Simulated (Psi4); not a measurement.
# HNO3 (nitric acid): HF/3-21G

Aim: the energy change on altering one bond length of HNO3 (nitric acid) at HF/3-21G, from 2 runs. 

The calculation is run with Psi4 1.11.

2 further runs of the same task are left out: 1 that didn't finish, 1 set aside as unsound or not needed.

## (1) The structure to begin with

HNO3: 5 atoms, total charge 0, spin state singlet. As SMILES, `O=[N+]([O-])O`. The shape is that of a PBE0-D4/def2-TZVP optimisation. This is one conformer, not always the lowest.

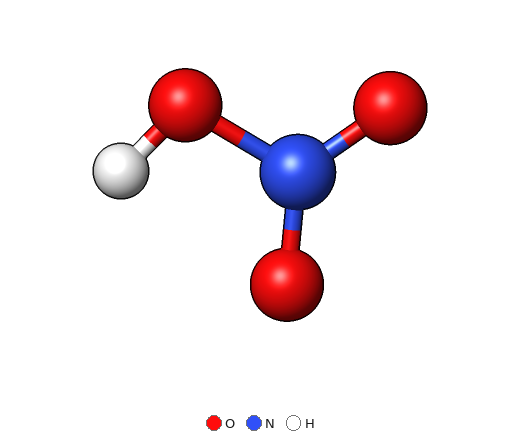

Viewed from a chosen angle; oxygen red, nitrogen blue, hydrogen white.

## (2) A single-point energy at HF/3-21G

The input, hno3.py:

```python
import psi4

psi4.set_memory(2200000000)
psi4.set_num_threads(1)
psi4.set_output_file('output.dat', False)

geom = psi4.geometry("""
0 1
O      1.317870    -0.315800     0.746500
N      0.253090    -0.279730     0.226190
O     -0.596440    -1.123960     0.141450
O     -0.044080     0.932950    -0.373960
H     -0.930440     0.786540    -0.740170
symmetry c1
no_reorient
no_com
""")

psi4.set_options(dict(puream=True, e_convergence=1e-09, d_convergence=1e-08, scf_type='pk'))

result, w = psi4.energy('scf/3-21G', molecule=geom, return_wfn=True)
print(f'total energy {result:.8f} hartree = {result * 27.211386:.5f} eV')
for k, v in sorted(psi4.core.scalar_variables().items()):
    print(f'{k:45s} {v:18.10f}')
```

Launch:

```sh
$ python hno3.py
```

output.dat:

```text
Psi4 1.11 release

   => Loading Basis Set <=

    Name: 3-21G
    Role: ORBITAL
    Keyword: BASIS

         ---------------------------------------------------------
                                   SCF
                              RHF Reference
                        1 Threads,   2098 MiB Core
         ---------------------------------------------------------

  ==> Geometry <==

    Molecular point group: c1
    Full point group: C1

    Geometry (in Angstrom), charge = 0, multiplicity = 1:

       Center              X                  Y                   Z               Mass
    ------------   -----------------  -----------------  -----------------  -----------------
         O            1.317870000000    -0.315800000000     0.746500000000    15.994914619570
         N            0.253090000000    -0.279730000000     0.226190000000    14.003074004430
         O           -0.596440000000    -1.123960000000     0.141450000000    15.994914619570
         O           -0.044080000000     0.932950000000    -0.373960000000    15.994914619570
         H           -0.930440000000     0.786540000000    -0.740170000000     1.007825032230

  Running in c1 symmetry.

  Rotational constants: A =      0.44168  B =      0.35651  C =      0.19728 [cm^-1]
  Rotational constants: A =  13241.28844  B =  10688.03628  C =   5914.22337 [MHz]
  Nuclear repulsion =  127.635963317852998

  Charge       = 0
  Multiplicity = 1
  Electrons    = 32
  Nalpha       = 16
  Nbeta        = 16

  ==> Algorithm <==

  SCF Algorithm Type is PK.
  DIIS enabled.
  MOM disabled.
  Fractional occupation disabled.
  Guess Type is SAD.
  Energy threshold   = 1.00e-09
  Density threshold  = 1.00e-08
  Integral threshold = 1.00e-12

  ==> Primary Basis <==

  Basis Set: 3-21G
    Blend: 3-21G
    Number of shells: 22
    Number of basis functions: 38
    Number of Cartesian functions: 38
    Spherical Harmonics?: true
    Max angular momentum: 1

  ==> Integral Setup <==

  Using in-core PK algorithm.
   Calculation information:
      Number of atoms:                   5
      Number of AO shells:              22
      Number of primitives:             39
      Number of atomic orbitals:        38
      Number of basis functions:        38

      Integral cutoff                 1.00e-12
      Number of threads:                 1

  Performing in-core PK
  Using 549822 doubles for integral storage.
  We computed 29842 shell quartets total.
  Whereas there are 32131 unique shell quartets.

  ==> DiskJK: Disk-Based J/K Matrices <==

    J tasked:                  Yes
    K tasked:                  Yes
    wK tasked:                  No
    Memory [MiB]:             1573
    Schwarz Cutoff:          1E-12

  Minimum eigenvalue in the overlap matrix is 2.3247210125E-02.
  Reciprocal condition number of the overlap matrix is 6.9359074041E-03.
    Using symmetric orthogonalization.

  ==> Pre-Iterations <==

  SCF Guess: Superposition of Atomic Densities via on-the-fly atomic UHF (no occupation information).

   -------------------------
    Irrep   Nso     Nmo
   -------------------------
     A         38      38
   -------------------------
    Total      38      38
   -------------------------

  ==> Iterations <==

                        Total Energy        Delta E     RMS |[F,P]|

   @RHF iter SAD:  -277.45355797482409   -2.77454e+02   0.00000e+00
   @RHF iter   1:  -277.56471373150009   -1.11156e-01   2.04933e-02 DIIS/ADIIS
   @RHF iter   2:  -277.69622460082235   -1.31511e-01   1.65629e-02 DIIS/ADIIS
   @RHF iter   3:  -277.82522244045674   -1.28998e-01   1.34262e-03 DIIS/ADIIS
   @RHF iter   4:  -277.82715726405218   -1.93482e-03   6.16531e-04 DIIS/ADIIS
   @RHF iter   5:  -277.82750637435663   -3.49110e-04   2.09575e-04 DIIS/ADIIS
   @RHF iter   6:  -277.82758414392862   -7.77696e-05   8.84075e-05 DIIS
   @RHF iter   7:  -277.82759197610858   -7.83218e-06   2.91454e-05 DIIS
   @RHF iter   8:  -277.82759388872915   -1.91262e-06   9.20243e-06 DIIS
   @RHF iter   9:  -277.82759406024400   -1.71515e-07   3.20149e-06 DIIS
   @RHF iter  10:  -277.82759407972424   -1.94802e-08   9.96062e-07 DIIS
   @RHF iter  11:  -277.82759408150781   -1.78358e-09   3.27899e-07 DIIS
   @RHF iter  12:  -277.82759408175576   -2.47951e-10   9.18773e-08 DIIS
   @RHF iter  13:  -277.82759408177901   -2.32490e-11   2.51509e-08 DIIS
   @RHF iter  14:  -277.82759408177986   -8.52651e-13   6.34366e-09 DIIS
  Energy and wave function converged.

  ==> Post-Iterations <==

    Orbital Energies [Eh]
    ---------------------

    Doubly Occupied:

       1A    -20.588684     2A    -20.546054     3A    -20.539027
       4A    -15.864996     5A     -1.716782     6A     -1.492822
       7A     -1.457181     8A     -0.947574     9A     -0.820858
      10A     -0.814049    11A     -0.775174    12A     -0.678551
      13A     -0.577961    14A     -0.529498    15A     -0.521180
      16A     -0.478141

    Virtual:

      17A      0.089226    18A      0.227204    19A      0.306333
      20A      0.516059    21A      0.660856    22A      1.145717
      23A      1.246519    24A      1.318207    25A      1.363444
      26A      1.719424    27A      1.758890    28A      1.767903
      29A      1.768614    30A      1.786619    31A      1.878356
      32A      1.940750    33A      1.995332    34A      2.049270
      35A      2.125351    36A      3.222026    37A      3.252172
      38A      3.391252

    Final Occupation by Irrep:
              A
    DOCC [    16 ]
    NA   [    16 ]
    NB   [    16 ]

  @RHF Final Energy:  -277.82759408177986

   => Energetics <=

    Nuclear Repulsion Energy =            127.6359633178529975
    One-Electron Energy =                -634.2300507321702980
    Two-Electron Energy =                 228.7664933325374648
    Total Energy =                       -277.8275940817798073

Computation Completed

Properties will be evaluated at   0.000000,   0.000000,   0.000000 [a0]

Properties computed using the SCF density matrix

 Multipole Moments:

 ------------------------------------------------------------------------------------
     Multipole            Electronic (a.u.)      Nuclear  (a.u.)        Total (a.u.)
 ------------------------------------------------------------------------------------

 L = 1.  Multiply by 2.5417464519 to convert [e a0] to [Debye]
 Dipole X            :        -12.6252806           11.8296666           -0.7956139
 Dipole Y            :         10.3390136           -9.8758032            0.4632104
 Dipole Z            :         -9.9174967            9.3637441           -0.5537526
 Magnitude           :                                                    1.0743404

 ------------------------------------------------------------------------------------

	total time  =          1 seconds =       0.02 minutes
```

On the terminal:

```text
total energy -277.82759408 hartree = -7560.07390 eV
CURRENT ENERGY                                   -277.8275940818
CURRENT REFERENCE ENERGY                         -277.8275940818
DD SOLVATION ENERGY                                 0.0000000000
HF KINETIC ENERGY                                 277.4016875298
HF POTENTIAL ENERGY                              -555.2292816116
HF TOTAL ENERGY                                  -277.8275940818
HF VIRIAL RATIO                                     2.0015353423
NUCLEAR REPULSION ENERGY                          127.6359633179
ONE-ELECTRON ENERGY                              -634.2300507322
PCM POLARIZATION ENERGY                             0.0000000000
PE ENERGY                                           0.0000000000
SCF ITERATION ENERGY                             -277.8275940818
SCF ITERATIONS                                     14.0000000000
SCF TOTAL ENERGY                                 -277.8275940818
TWO-ELECTRON ENERGY                               228.7664933325
```

Run time: 1.3 s. Hardware: 1 thread of Intel Xeon 6975P-C (Granite Rapids), shared host; peak memory 0.18 GiB.

## (3) The distorted shape: energy and gradient at HF/3-21G

The input, job.in:

```
memory 2200 mb

molecule {
  0 1
  O      1.997491     0.359581     0.814292
  N      0.932711     0.395651     0.293982
  O     -0.596440    -1.123960     0.141450
  O      0.635541     1.608331    -0.306168
  H     -0.250819     1.461921    -0.672378
  units angstrom
  symmetry c1
}

set basis 3-21G
set puream true
set e_convergence 1e-09
set d_convergence 1e-08
set scf_type pk

E, wfn = gradient('hf', return_wfn=True)
print_variables()
```

Launch:

```sh
$ psi4 job.in job.out -n 1
```

job.out:

```text
Psi4 1.11 release

gradient() will perform analytic gradient computation.

   => Loading Basis Set <=

    Name: 3-21G
    Role: ORBITAL
    Keyword: BASIS

         ---------------------------------------------------------
                                   SCF
                              RHF Reference
                        1 Threads,   2098 MiB Core
         ---------------------------------------------------------

  ==> Geometry <==

    Molecular point group: c1
    Full point group: C1

    Geometry (in Angstrom), charge = 0, multiplicity = 1:

       Center              X                  Y                   Z               Mass
    ------------   -----------------  -----------------  -----------------  -----------------
         O            1.277073641592     0.033961162626     0.594770579852    15.994914619570
         N            0.212293641592     0.070031162626     0.074460579852    14.003074004430
         O           -1.316857358408    -1.449579837374    -0.078071420148    15.994914619570
         O           -0.084876358408     1.282711162626    -0.525689420148    15.994914619570
         H           -0.971236358408     1.136301162626    -0.891899420148     1.007825032230

  Running in c1 symmetry.

  Rotational constants: A =      0.41533  B =      0.19309  C =      0.13181 [cm^-1]
  Rotational constants: A =  12451.41236  B =   5788.79445  C =   3951.63649 [MHz]
  Nuclear repulsion =  107.356647929941602

  Charge       = 0
  Multiplicity = 1
  Electrons    = 32
  Nalpha       = 16
  Nbeta        = 16

  ==> Algorithm <==

  SCF Algorithm Type is PK.
  DIIS enabled.
  MOM disabled.
  Fractional occupation disabled.
  Guess Type is SAD.
  Energy threshold   = 1.00e-09
  Density threshold  = 1.00e-08
  Integral threshold = 1.00e-12

  ==> Primary Basis <==

  Basis Set: 3-21G
    Blend: 3-21G
    Number of shells: 22
    Number of basis functions: 38
    Number of Cartesian functions: 38
    Spherical Harmonics?: true
    Max angular momentum: 1

  ==> Integral Setup <==

  Using in-core PK algorithm.
   Calculation information:
      Number of atoms:                   5
      Number of AO shells:              22
      Number of primitives:             39
      Number of atomic orbitals:        38
      Number of basis functions:        38

      Integral cutoff                 1.00e-12
      Number of threads:                 1

  Performing in-core PK
  Using 549822 doubles for integral storage.
  We computed 26903 shell quartets total.
  Whereas there are 32131 unique shell quartets.

  ==> DiskJK: Disk-Based J/K Matrices <==

    J tasked:                  Yes
    K tasked:                  Yes
    wK tasked:                  No
    Memory [MiB]:             1573
    Schwarz Cutoff:          1E-12

  Minimum eigenvalue in the overlap matrix is 2.9411977628E-02.
  Reciprocal condition number of the overlap matrix is 9.4170530369E-03.
    Using symmetric orthogonalization.

  ==> Pre-Iterations <==

  SCF Guess: Superposition of Atomic Densities via on-the-fly atomic UHF (no occupation information).

   -------------------------
    Irrep   Nso     Nmo
   -------------------------
     A         38      38
   -------------------------
    Total      38      38
   -------------------------

  ==> Iterations <==

                        Total Energy        Delta E     RMS |[F,P]|

   @RHF iter SAD:  -276.27801231567662   -2.76278e+02   0.00000e+00
   @RHF iter   1:  -276.84518474184625   -5.67172e-01   2.80311e-02 DIIS/ADIIS
   @RHF iter   2:  -269.90379201339766    6.94139e+00   7.04909e-02 DIIS/ADIIS
   @RHF iter   3:  -277.59151924829615   -7.68773e+00   1.24745e-02 DIIS/ADIIS
   @RHF iter   4:  -277.71105878313176   -1.19540e-01   4.81549e-03 DIIS/ADIIS
   @RHF iter   5:  -277.73879269791962   -2.77339e-02   2.57357e-03 DIIS/ADIIS
   @RHF iter   6:  -277.75031971766077   -1.15270e-02   6.95148e-04 DIIS/ADIIS
   @RHF iter   7:  -277.75078784239298   -4.68125e-04   3.44900e-04 DIIS/ADIIS
   @RHF iter   8:  -277.75088808571519   -1.00243e-04   1.13962e-04 DIIS/ADIIS
   @RHF iter   9:  -277.75092541823767   -3.73325e-05   4.96480e-05 DIIS
   @RHF iter  10:  -277.75093622794913   -1.08097e-05   3.90746e-05 DIIS
   @RHF iter  11:  -277.75094936497476   -1.31370e-05   3.26971e-05 DIIS
   @RHF iter  12:  -277.75096823708373   -1.88721e-05   2.70057e-05 DIIS
   @RHF iter  13:  -277.75099080373752   -2.25667e-05   1.25844e-05 DIIS
   @RHF iter  14:  -277.75099524276823   -4.43903e-06   2.89381e-06 DIIS
   @RHF iter  15:  -277.75099529829566   -5.55274e-08   7.54943e-07 DIIS
   @RHF iter  16:  -277.75099529975876   -1.46309e-09   1.89617e-07 DIIS
   @RHF iter  17:  -277.75099529987540   -1.16643e-10   3.84796e-08 DIIS
   @RHF iter  18:  -277.75099529987921   -3.80851e-12   1.56128e-08 DIIS
   @RHF iter  19:  -277.75099529987932   -1.13687e-13   5.18013e-09 DIIS
  Energy and wave function converged.

  ==> Post-Iterations <==

    Orbital Energies [Eh]
    ---------------------

    Doubly Occupied:

       1A    -20.589206     2A    -20.565222     3A    -20.537272
       4A    -15.751291     5A     -1.638479     6A     -1.441714
       7A     -1.205477     8A     -0.956446     9A     -0.802634
      10A     -0.729965    11A     -0.706138    12A     -0.630625
      13A     -0.535173    14A     -0.523676    15A     -0.521635
      16A     -0.469509

    Virtual:

      17A      0.077300    18A      0.083930    19A      0.234921
      20A      0.365874    21A      0.568476    22A      1.171081
      23A      1.276294    24A      1.306381    25A      1.355457
      26A      1.661831    27A      1.720156    28A      1.745125
      29A      1.769929    30A      1.788598    31A      1.820690
      32A      1.865790    33A      1.975663    34A      2.047976
      35A      2.184233    36A      2.735202    37A      3.184113
      38A      3.237546

    Final Occupation by Irrep:
              A
    DOCC [    16 ]
    NA   [    16 ]
    NB   [    16 ]

  @RHF Final Energy:  -277.75099529987932

   => Energetics <=

    Nuclear Repulsion Energy =            107.3566479299416017
    One-Electron Energy =                -595.0063633105538656
    Two-Electron Energy =                 209.8987200807329430
    Total Energy =                       -277.7509952998793779

Computation Completed

Properties will be evaluated at   0.000000,   0.000000,   0.000000 [a0]

Properties computed using the SCF density matrix

 Multipole Moments:

 ------------------------------------------------------------------------------------
     Multipole            Electronic (a.u.)      Nuclear  (a.u.)        Total (a.u.)
 ------------------------------------------------------------------------------------

 L = 1.  Multiply by 2.5417464519 to convert [e a0] to [Debye]
 Dipole X            :          0.1974809           -0.9117200           -0.7142392
 Dipole Y            :         -0.7858739            1.0644056            0.2785317
 Dipole Z            :          0.3912592           -0.8363880           -0.4451287
 Magnitude           :                                                    0.8864858

 ------------------------------------------------------------------------------------

	total time  =          1 seconds =       0.02 minutes

         ------------------------------------------------------------
                                   SCF GRAD
         ------------------------------------------------------------

  ==> Geometry <==

    Molecular point group: c1
    Full point group: C1

    Geometry (in Angstrom), charge = 0, multiplicity = 1:

       Center              X                  Y                   Z               Mass
    ------------   -----------------  -----------------  -----------------  -----------------
         O            1.277073641592     0.033961162626     0.594770579852    15.994914619570
         N            0.212293641592     0.070031162626     0.074460579852    14.003074004430
         O           -1.316857358408    -1.449579837374    -0.078071420148    15.994914619570
         O           -0.084876358408     1.282711162626    -0.525689420148    15.994914619570
         H           -0.971236358408     1.136301162626    -0.891899420148     1.007825032230

  Nuclear repulsion =  107.356647929941602

  ==> Basis Set <==

  Basis Set: 3-21G
    Blend: 3-21G
    Number of shells: 22
    Number of basis functions: 38
    Number of Cartesian functions: 38
    Spherical Harmonics?: true
    Max angular momentum: 1

  ==> DirectJKGrad: Integral-Direct SCF Gradients <==

    Gradient:                    1
    J tasked:                  Yes
    K tasked:                  Yes
    wK tasked:                  No
    Integrals threads:           1
    Schwarz Cutoff:          1E-12

  -Total Gradient:
     Atom            X                  Y                   Z
    ------   -----------------  -----------------  -----------------
       1        0.008327849218    -0.005715408858     0.006128292739
       2        0.002162994544     0.040106175587    -0.014149346464
       3       -0.015139201353    -0.017128731563    -0.000721167415
       4        0.004308348362    -0.013814260424     0.007273176562
       5        0.000340009228    -0.003447774742     0.001469044579

	total time  =          0 seconds =       0.00 minutes

  Variable Map:
  ----------------------------------------------------------------------------
  "CURRENT ENERGY"           =>    -277.750995299879
  "CURRENT REFERENCE ENERGY" =>    -277.750995299879
  "DD SOLVATION ENERGY"      =>       0.000000000000
  "HF KINETIC ENERGY"        =>     276.831469426048
  "HF POTENTIAL ENERGY"      =>    -554.582464725927
  "HF TOTAL ENERGY"          =>    -277.750995299879
  "HF VIRIAL RATIO"          =>       2.003321608904
  "NUCLEAR REPULSION ENERGY" =>     107.356647929942
  "ONE-ELECTRON ENERGY"      =>    -595.006363310554
  "PCM POLARIZATION ENERGY"  =>       0.000000000000
  "PE ENERGY"                =>       0.000000000000
  "SCF ITERATION ENERGY"     =>    -277.750995299879
  "SCF ITERATIONS"           =>      19.000000000000
  "SCF TOTAL ENERGY"         =>    -277.750995299879
  "TWO-ELECTRON ENERGY"      =>     209.898720080733

  Array Variable Map:
  ----------------------------------------------------------------------------
  "CURRENT DIPOLE"           =>      -0.714239191916 ... -0.445128718501 1 by 3
  "CURRENT GRADIENT"         =>       0.008327849218 ... 0.001469044579 5 by 3
  "HF TOTAL GRADIENT"        =>       0.008327849218 ... 0.001469044579 5 by 3
  "SCF DIPOLE"               =>      -0.714239191916 ... -0.445128718501 1 by 3
  "SCF TOTAL ENERGIES"       =>    -276.278012315677 ... -277.750995299879 1 by 20
  "SCF TOTAL GRADIENT"       =>       0.008327849218 ... 0.001469044579 5 by 3

    Psi4 run time: 0:00:00.60
```

Run time: 1.6 s. Hardware: 1 thread of Intel Xeon 6975P-C (Granite Rapids), shared host; peak memory 0.18 GiB.

## (4) Outcome

At HF/3-21G:

| quantity | value |
| --- | --- |
| first shape: total energy | -277.82759 Eh |
| first shape: dipole moment | 2.73 D |
| first shape: HOMO energy | -13.01 eV |
| first shape: LUMO energy | 2.43 eV |
| first shape: HOMO–LUMO gap | 15.44 eV |
| distorted shape: total energy | -277.75100 Eh |
| distorted shape: dipole moment | 2.25 D |
| distorted shape: HOMO energy | -12.78 eV |
| distorted shape: LUMO energy | 2.10 eV |
| distorted shape: HOMO–LUMO gap | 14.88 eV |
| distorted shape: largest force on an atom | 2.190 eV/Å |
| energy change with the N2–O3 bond stretched from 1.201 to 2.161 Å | 2.084 eV |

In words: With the N2–O3 bond stretched from 1.201 to 2.161 Å the energy rises by 2.08 eV (201 kJ/mol). The first shape isn't relaxed at this level, so the change isn't measured from a minimum. A restricted reference can't describe the breaking bond well at this length.
